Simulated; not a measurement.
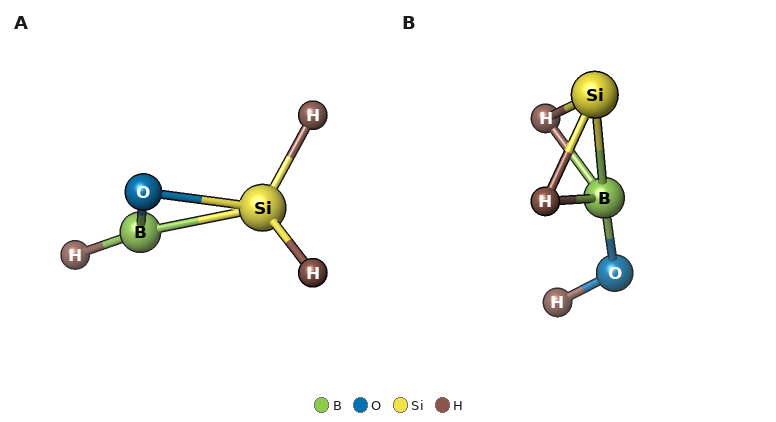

2 stationary structures of one formula. Geometries: PBE0-D4/def2-TZVP. Electronic energies: RHF-CCSD(T) (frozen core)/def2-TZVPP, without zero-point energy. No frequency run is at hand to confirm each as a minimum.

> Which structure is the most stable?

A is lowest (Cs); B lies 26.6 kcal/mol above it (Cs).

Give E(B) − E(A) in kcal/mol at these levels too: PBE-D4/def2-TZVPP; B3LYP-D4/def2-TZVPP; RHF-CCSD(T) (frozen core)/def2-TZVPP; r2SCAN-D4/def2-TZVPP; PBE0-D4/def2-TZVPP; PBE0-D4/def2-TZVP; ωB97M-V/def2-TZVPP.

```json
{"level": "PBE-D4/def2-TZVPP", "E(B) − E(A) (kcal/mol)": "+21.2"}
{"level": "B3LYP-D4/def2-TZVPP", "E(B) − E(A) (kcal/mol)": "+26.9"}
{"level": "RHF-CCSD(T) (frozen core)/def2-TZVPP", "E(B) − E(A) (kcal/mol)": "+26.6"}
{"level": "r2SCAN-D4/def2-TZVPP", "E(B) − E(A) (kcal/mol)": "+25.3"}
{"level": "PBE0-D4/def2-TZVPP", "E(B) − E(A) (kcal/mol)": "+23.1"}
{"level": "PBE0-D4/def2-TZVP", "E(B) − E(A) (kcal/mol)": "+24.0"}
{"level": "ωB97M-V/def2-TZVPP", "E(B) − E(A) (kcal/mol)": "+25.4"}
```

Run times: 14 timed runs behind this (inputs of 6 atoms) took 1.1 to 12 s of wall time each (median 2.4 s), on 2 threads of Arm Neoverse V1. For example: PBE-D4/def2-TZVPP (2 runs), 1.1 s each; PBE0-D4/def2-TZVP (2 runs), 11 to 12 s each. This isn't a like-for-like benchmark. The hosts were shared with other jobs. The program was a development build.
